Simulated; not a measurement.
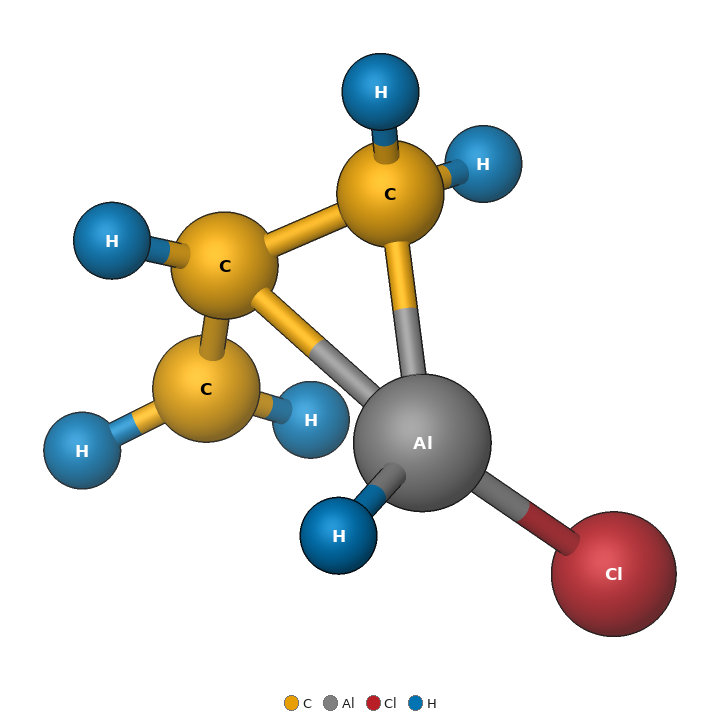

The picture shows the input geometry.

The calculation was set up as follows.

```yaml
crystal:
  periodic: [false, false, false]
  atoms:
    - {symbol: C, position_ang: [-1.025803, 0.317945, 0.948712]}
    - {symbol: C, position_ang: [0.092709, -0.442303, 0.867524]}
    - {symbol: C, position_ang: [1.302526, -0.086598, 0.120816]}
    - {symbol: Al, position_ang: [-0.034647, -0.126419, -1.346657]}
    - {symbol: Cl, position_ang: [-0.463562, 1.748328, -2.224669]}
    - {symbol: H, position_ang: [-1.935645, -0.079184, 1.378810]}
    - {symbol: H, position_ang: [-1.022712, 1.371415, 0.682330]}
    - {symbol: H, position_ang: [0.003394, -1.482767, 1.177166]}
    - {symbol: H, position_ang: [2.121194, -0.791788, 0.202368]}
    - {symbol: H, position_ang: [1.622737, 0.950124, 0.225328]}
    - {symbol: H, position_ang: [-0.594691, -1.435654, -2.011128]}
basis:
  gaussian: {orbitals: def2-SVP}
hamiltonian: {xc: {name: r2SCAN}}
md: {timestep: 0.5 fs, n_steps: 20, ensemble: nvt_nose_hoover, temperature: 1000, initial_velocities: maxwell_boltzmann, seed: 332}
```

Command:

```sh
dft run in.yaml --threads 4 --pin off --events-out ev --progress --plain --max-ram 10444MiB
```

What the program printed (its end):

```
mean field -22317.32366355 eV, -820.1465174101 hartree, gradient 2.4e-5 eV, S^2 0.000000; 1 other end points of the search recorded, 0 dependent functions left out
the calculation of the forces begins
reference -22317.32367442 eV, -820.1465178096 hartree; 27, 27 occupied and 81, 81 virtual orbitals, 1210 factors
md step    20: t =    10.00 fs  T =   500.9 K  F+E_penalty+E_count = -22317.32366355 eV  E_kin = 0.582729 eV  conserved = -22316.74256855 eV  (31 SCF iters)
Total energy: -22317.32367442 eV, -820.1465178096 hartree
Atom 0 at    -1.101065     0.307225     0.995304 Å, force     1.496324    -0.517602     0.002337 eV/Å
Atom 1 at     0.090542    -0.361644     0.777664 Å, force    -0.367526    -0.037603     1.166301 eV/Å
Atom 2 at     1.357041    -0.064491     0.109616 Å, force    -2.743708    -0.309918    -0.539991 eV/Å
Atom 3 at    -0.026750    -0.184001    -1.342815 Å, force    -0.450930     1.140894    -0.408069 eV/Å
Atom 4 at    -0.449349     1.771723    -2.224187 Å, force     0.127113    -0.817226     0.242845 eV/Å
Atom 5 at    -1.729261    -0.340898     1.564249 Å, force    -1.329206    -0.215108     0.212458 eV/Å
Atom 6 at    -1.364717     1.351234     0.951942 Å, force     0.210885     0.662714    -0.336469 eV/Å
Atom 7 at    -0.099870    -1.406497     1.066789 Å, force     0.634666    -0.185619    -0.216997 eV/Å
Atom 8 at     2.027302    -0.867394     0.097160 Å, force     1.487662    -1.200148     0.279961 eV/Å
Atom 9 at     1.692453     0.925053     0.218740 Å, force     0.859563     1.591205    -0.014214 eV/Å
Atom 10 at    -0.769804    -1.507613    -1.714768 Å, force     0.075156    -0.111589    -0.388162 eV/Å
Dipole moment:     0.182039    -0.337506     0.394262 e Å
```

The calculation finished and met its thresholds.

Run time: the calculation behind this (11 atoms in its input) took 36 s on 4 threads of AMD EPYC 7B13. The host was shared, and the program was a development build.
